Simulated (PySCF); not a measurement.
# NiBr₆ (-2): ligand-field states

Aim: compute the ligand-field states of NiBr₆ (-2).

Computed with PySCF 2.14.0 and routines of our own; the level stands in each step. Atoms count from 0.

### 1 The starting structure

7 atoms, charge -2, states of the metal's open shell are computed; geometry from: model geometry, bond lengths from ionic radii.

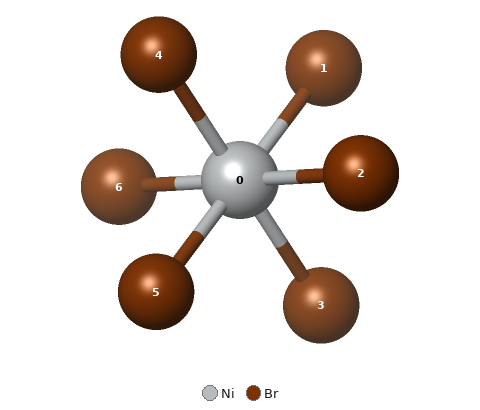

The starting geometry (nickel light grey, bromine brown); sticks join atoms by distance alone.

### 2 Ligand-field states: state-averaged CASSCF in water

Job settings and geometry (Å):

```
{"job": {"kind": "lf", "basis": {"metal": "x2c-TZVPall", "ligand": "x2c-SVPall"}, "nevpt": true, "solvent": "water"}, "charge": -2, "metal": "Ni", "open_shell": "d6"}
Ni     0.000000     0.000000     0.000000
Br     1.654630    -0.955301     1.351000
Br     0.000000     1.910602     1.351000
Br    -1.654630    -0.955301     1.351000
Br     1.654630     0.955301    -1.351000
Br    -1.654630     0.955301    -1.351000
Br    -0.000000    -1.910602    -1.351000
```

Method: state-averaged CASSCF of the metal d shell, SC-NEVPT2 on the averaged canonical orbitals, state-interaction spin-orbit coupling.

Launch:

```
> OMP_NUM_THREADS=1 python lf_run.py task.json out
```

This one command runs all jobs of the session in turn.

Log:

```text
basis functions 240, electrons 240, active (6e, 5o)
stage 1: DIIS on the effective Fock matrix, level shift 0.30
cycle   1  E = -17130.7047209856  dE = -1.713e+04  max|g| = 3.967e+00
cycle   2  E = -17135.1877712543  dE = -4.483e+00  max|g| = 3.509e+00
cycle   3  E = -17129.8537339706  dE =  5.334e+00  max|g| = 3.997e+00
cycle   4  E = -17142.1764235341  dE = -1.232e+01  max|g| = 8.384e-01
cycle   5  E = -17142.1239282199  dE =  5.250e-02  max|g| = 5.812e-01
cycle   6  E = -17141.3767096155  dE =  7.472e-01  max|g| = 7.735e-01
cycle   7  E = -17142.1614317778  dE = -7.847e-01  max|g| = 5.251e-01
cycle   8  E = -17142.5180282157  dE = -3.566e-01  max|g| = 2.197e-01
cycle   9  E = -17142.2989153350  dE =  2.191e-01  max|g| = 4.451e-01
cycle  10  E = -17142.0983754647  dE =  2.005e-01  max|g| = 5.837e-01
cycle  11  E = -17141.8160738387  dE =  2.823e-01  max|g| = 7.696e-01
cycle  12  E = -17141.5831932347  dE =  2.329e-01  max|g| = 8.308e-01
cycle  13  E = -17141.5437913764  dE =  3.940e-02  max|g| = 8.372e-01
cycle  14  E = -17141.5805998761  dE = -3.681e-02  max|g| = 8.140e-01
cycle  15  E = -17141.9314406149  dE = -3.508e-01  max|g| = 5.598e-01
stage 2: quasi-Newton rotations from the point of smallest gradient
cycle  17  E = -17142.6751758070  dE = -1.571e-01  max|g| = 2.146e-01
cycle  18  E = -17142.7241012625  dE = -4.893e-02  max|g| = 5.205e-01
cycle  20  E = -17142.9281563567  dE = -2.041e-01  max|g| = 2.411e-01
cycle  21  E = -17143.0014572775  dE = -7.330e-02  max|g| = 2.833e-01
cycle  24  E = -17143.0355065055  dE = -3.405e-02  max|g| = 1.234e-01
cycle  25  E = -17143.0596782557  dE = -2.417e-02  max|g| = 6.198e-02
cycle  26  E = -17143.0631671629  dE = -3.489e-03  max|g| = 2.594e-02
cycle  27  E = -17143.0639437664  dE = -7.766e-04  max|g| = 5.485e-03
cycle  28  E = -17143.0639894783  dE = -4.571e-05  max|g| = 1.190e-03
cycle  29  E = -17143.0639948692  dE = -5.391e-06  max|g| = 7.159e-04
cycle  30  E = -17143.0639967075  dE = -1.838e-06  max|g| = 3.374e-04
cycle  31  E = -17143.0639971603  dE = -4.528e-07  max|g| = 1.800e-04
cycle  32  E = -17143.0639972217  dE = -6.144e-08  max|g| = 3.972e-05
cycle  33  E = -17143.0639972276  dE = -5.843e-09  max|g| = 1.846e-05
cycle  34  E = -17143.0639972313  dE = -3.773e-09  max|g| = 2.298e-05
cycle  35  E = -17143.0639972345  dE = -3.176e-09  max|g| = 2.263e-05
cycle  36  E = -17143.0639972356  dE = -1.077e-09  max|g| = 8.760e-06
converged average energy = -17143.0639972356

 mult deg   label        CASSCF/cm-1   NEVPT2/cm-1
   3   3   3T1g                0.0           0.0
   1   1   1A1g           -33253.7        1311.5
   3   3   3T2g           -84410.0      141166.9
   1   3   1T1g           -85752.8      159589.8
   3   3   3T1g           -86068.5      171727.0
   3   3   3T1g           -93517.2      172779.1
   1   3   1T2g           -76496.6      182135.5
   1   3   1T2g           -79286.4      188386.2
   1   3   1T1g           -88387.1      189346.7
   5   3   5T2g          -113101.4      192799.4
   3   3   3T2g          -100885.1      197511.0
   3   3   3T2g          -104301.2      197814.4
   3   3   3T1g          -103425.5      197859.7
   1   3   1T2g           -99906.3      200804.1
   3   3   3T1g           -95371.6      204209.0
   1   3   1T2g           -89854.2      208416.4
   3   2   3Eg            -94405.2      210640.4
   1   2   1Eg            -91625.4      210726.1
   1   1   1A1g           -89977.5      212692.5
   1   1   1A2g           -86957.1      213996.7
   1   1   1A1g           -50969.3      218674.8
   1   2   1Eg            -77459.4      220479.4
   3   2   3Eg            -80081.5      220488.8
   5   2   5Eg            -89693.0      221237.5
   3   1   3A2g           -78212.5      226500.9
   1   1   1A1g           -66283.0      228937.3
   1   2   1Eg            -69680.8      230301.6
   3   2   3Eg            -66034.2      235165.4
   3   1   3A1g           -67272.2      235716.0
   1   3   1T1g           -61313.9      235749.7
   3   3   3T2g           -67250.8      236070.4
   3   3   3T1g           -67865.3      236297.5
   1   1   1A2g           -63297.1      236349.4
   1   3   1T2g           -63069.3      236462.4
   3   1   3A2g           -60851.4      238019.4
   1   3   1T2g           -43846.6      238197.7
   3   3   3T2g           -50493.5      238620.3
   1   3   1T1g           -46228.0      238643.0
   3   3   3T1g           -49632.1      239244.6
   1   2   1Eg            -53485.7      239478.0
   1   1   1A1g            36466.9      570688.2
   1   3   1T2g            14910.3      736168.4
   1   1   1D              14087.4      743065.7
   1   1   1D              14096.9      935396.2

spin-orbit levels / cm-1
      0.00  x1  3T1g 1.00
      0.01  x1  3T1g 1.00
      0.11  x1  3T1g 1.00
      0.12  x1  3T1g 1.00
      0.16  x1  3T1g 1.00
    746.99  x1  3T1g 1.00
    747.08  x1  3T1g 1.00
    747.10  x1  3T1g 1.00
   1115.92  x1  3T1g 1.00
   1687.08  x1  1A1g 1.00
 141365.53  x1  3T2g 1.00
 141365.71  x1  3T2g 1.00
 141365.90  x1  3T2g 1.00
 141366.62  x1  3T2g 1.00
 141366.91  x1  3T2g 1.00
 141699.30  x1  3T2g 1.00
 141699.55  x1  3T2g 1.00
 141699.67  x1  3T2g 1.00
 141868.63  x1  3T2g 1.00
 159962.70  x2  1T1g 1.00
 159962.73  x1  1T1g 1.00
 171889.55  x1  3T1g 0.86 3T1g 0.14
 172038.48  x1  3T1g 0.96 3T1g 0.04
 172038.56  x1  3T1g 0.96 3T1g 0.04
 172038.70  x1  3T1g 0.96 3T1g 0.04
 172068.78  x1  3T1g 0.97
 172068.91  x1  3T1g 0.97
 172069.14  x1  3T1g 0.97
 172079.09  x1  3T1g 0.97
 172079.33  x1  3T1g 0.97
```

Wall time 93 s (1 thread of Arm Neoverse V2, shared host); peak memory 0.84 GiB.

Warnings kept with the result: an active orbital is not mainly the metal shell.

An active orbital is only 38 % metal, under the run's own bar for a metal shell, so levels, ζ, ground spin and magnetism of this run may not be those of the metal's shell and are not read here.

### 3 Ligand-field states: state-averaged CASSCF (polar angle and twist at [50, 60]°) in water

Job settings and geometry (Å):

```
{"job": {"kind": "lf", "basis": {"metal": "x2c-TZVPall", "ligand": "x2c-SVPall"}, "nevpt": true, "solvent": "water", "reuse": true}, "charge": -2, "metal": "Ni", "open_shell": "d6"}
Ni     0.000000     0.000000     0.000000
Br     1.552389    -0.896272     1.504123
Br     0.000000     1.792544     1.504123
Br    -1.552389    -0.896272     1.504123
Br     1.552389     0.896272    -1.504123
Br    -1.552389     0.896272    -1.504123
Br    -0.000000    -1.792544    -1.504123
```

With the program's defaults for keys left out, this is: state-averaged CASSCF of the metal d shell, SC-NEVPT2 on the averaged canonical orbitals, state-interaction spin-orbit coupling.

Log:

```text
basis functions 240, electrons 240, active (6e, 5o)
start from the orbitals of the previous structure
stage 1: DIIS on the effective Fock matrix, level shift 0.30
cycle   1  E = -17138.9022353398  dE = -1.714e+04  max|g| = 2.195e+00
cycle   2  E = -17142.0656608457  dE = -3.163e+00  max|g| = 4.798e-01
cycle   3  E = -17142.3449849940  dE = -2.793e-01  max|g| = 2.216e-01
cycle   4  E = -17142.5678384363  dE = -2.229e-01  max|g| = 7.551e-01
cycle   5  E = -17142.8843734416  dE = -3.165e-01  max|g| = 3.718e-01
cycle   6  E = -17142.5866151881  dE =  2.978e-01  max|g| = 6.986e-01
cycle   7  E = -17142.2828257682  dE =  3.038e-01  max|g| = 8.996e-01
cycle   8  E = -17142.1676452344  dE =  1.152e-01  max|g| = 9.603e-01
cycle   9  E = -17142.1563022570  dE =  1.134e-02  max|g| = 9.612e-01
cycle  10  E = -17142.3534353795  dE = -1.971e-01  max|g| = 8.243e-01
...
cycle  50  E = -17143.0532787251  dE = -2.121e-07  max|g| = 1.455e-04
cycle  51  E = -17143.0532789892  dE = -2.640e-07  max|g| = 2.228e-04
cycle  52  E = -17143.0532793276  dE = -3.384e-07  max|g| = 2.151e-04
cycle  53  E = -17143.0532797593  dE = -4.317e-07  max|g| = 1.442e-04
cycle  54  E = -17143.0532802027  dE = -4.435e-07  max|g| = 1.338e-04
cycle  55  E = -17143.0532805087  dE = -3.060e-07  max|g| = 1.179e-04
cycle  56  E = -17143.0532806253  dE = -1.165e-07  max|g| = 8.015e-05
cycle  57  E = -17143.0532806497  dE = -2.444e-08  max|g| = 2.534e-05
cycle  58  E = -17143.0532806549  dE = -5.162e-09  max|g| = 1.813e-05
cycle  59  E = -17143.0532806568  dE = -1.968e-09  max|g| = 1.233e-05
cycle  60  E = -17143.0532806580  dE = -1.131e-09  max|g| = 9.625e-06
converged average energy = -17143.0532806580

 mult deg   label        CASSCF/cm-1   NEVPT2/cm-1
   3   2   3Eg                 0.0           0.0
   1   1   1A1g           -28781.2     4014523.6
   1   1   1A1g           215972.5     5257434.2
   1   1   1A1g            28264.0     5466361.0
   1   1   1A2g            31115.1     5467399.6
   1   1   1G              29526.3     5470569.4
   1   1   1G              29535.9     5470588.5
   3   1   3A2g            30825.4     5478750.6
   3   1   3F              28694.1     5483044.7
   3   1   3F              28706.4     5483079.5
   3   1   3A1g            26560.3     5487054.9
   5   1   5A1g           -87558.0     5527963.0
   1   1   1A1g           -99506.7     5530434.0
   1   1   1A1g           -83302.9     5531831.3
   3   1   3A1g           -98499.2     5533099.8
   3   1   3A1g           -84298.9     5535820.4
   3   1   3F               2279.7     5535924.2
   3   1   3F               2293.3     5535971.2
   1   1   1I             -94671.9     5536663.8
   1   1   1I             -94663.1     5536664.8
   3   1   3A2g           -93655.6     5537455.0
   1   1   1A2g           -93253.3     5537599.4
   1   1   1I               3706.6     5537691.3
   1   1   1I               3718.9     5537721.9
   3   1   3H             -96331.0     5537954.2
   3   1   3H             -96317.3     5537957.6
   3   1   3G             -95436.3     5539268.6
   3   1   3G             -95422.8     5539280.8
   3   1   3H             -79599.3     5539663.9
   3   1   3H             -79637.1     5539668.7
   5   1   5D             -96841.8     5541634.8
   5   1   5D             -96829.6     5541658.4
   3   1   3A2g           -73233.3     5542159.4
   3   2   3Eg            -74360.0     5544082.3
   1   1   1A2g           -66940.9     5544382.5
   1   1   1A1g           -68815.9     5547940.5
   3   2   3Eg            -64489.7     5550647.2
   1   1   1A1g           -78467.7     5550969.3
   1   1   1A2g           -78390.6     5551343.4
   3   1   3G             -77666.5     5552302.5
   1   2   1Eg            -76803.1     5552311.5
   3   1   3G             -77675.1     5552414.3
   3   1   3A1g           -76399.5     5553041.8
   1   2   1Eg            -62549.0     5554392.5
   1   1   1I             -80806.6     5554636.4
   1   1   1I             -80792.2     5554651.9
   3   1   3A1g           -83922.4     5555428.7
   3   1   3G             -83781.9     5556400.8
   3   1   3G             -83789.1     5556407.2
   3   1   3A2g           -76791.8     5556669.3
   1   1   1I             -88675.2     5558088.3
   1   1   1I             -88696.8     5558093.7
   3   1   3H             -88839.4     5558914.6
   3   1   3H             -88819.4     5558917.0
   1   1   1A2g           -46882.1     5558926.8
   3   1   3A2g           -83958.1     5559120.6
   1   1   1D             -68492.0     5559710.8
   5   1   5D             -88428.4     5560592.0
   5   1   5D             -88410.5     5560605.0
   1   1   1D             -68462.9     5560734.7

spin-orbit levels / cm-1
      0.00  x2  3Eg 1.00
     85.94  x2  3Eg 1.00
    171.80  x1  3Eg 1.00
    171.88  x1  3Eg 1.00
4014609.42  x1  1A1g 1.00
5257517.89  x1  1A1g 1.00
5466400.07  x1  1A1g 1.00
5467455.28  x1  1A2g 1.00
5470622.68  x1  1G 1.00
5470641.57  x1  1G 1.00
5478788.61  x2  3A2g 0.99
5478871.36  x1  3A2g 1.00
5482428.26  x2  3F 0.51 3F 0.49
5483154.09  x1  3F 1.00
5483188.75  x1  3F 1.00
5483853.93  x1  3F 0.51 3F 0.49
5483856.90  x1  3F 0.51 3F 0.49
5487161.16  x1  3A1g 1.00
5487178.68  x2  3A1g 0.99
5527946.73  x1  5A1g 0.99
5527970.34  x1  5A1g 0.99
5527970.36  x1  5A1g 0.99
5528036.78  x2  5A1g 1.00
5530409.82  x1  1A1g 0.99
5531864.90  x1  1A1g 0.99
5533068.66  x1  3A1g 0.98
5533068.70  x1  3A1g 0.98
5533090.69  x1  3A1g 0.98
5535345.29  x1  3F 0.50 3F 0.46 3A1g 0.03
5535360.39  x1  3F 0.52 3F 0.48
```

Run time: 2.1 min. Hardware: 1 thread of Arm Neoverse V2, shared host; peak memory 0.77 GiB.

Warnings kept with the result: an active orbital is not mainly the metal shell.

An active orbital is only 1 % metal, under the run's own bar for a metal shell, so levels, ζ, ground spin and magnetism of this run may not be those of the metal's shell and are not read here.

[end of part 1 of 3]
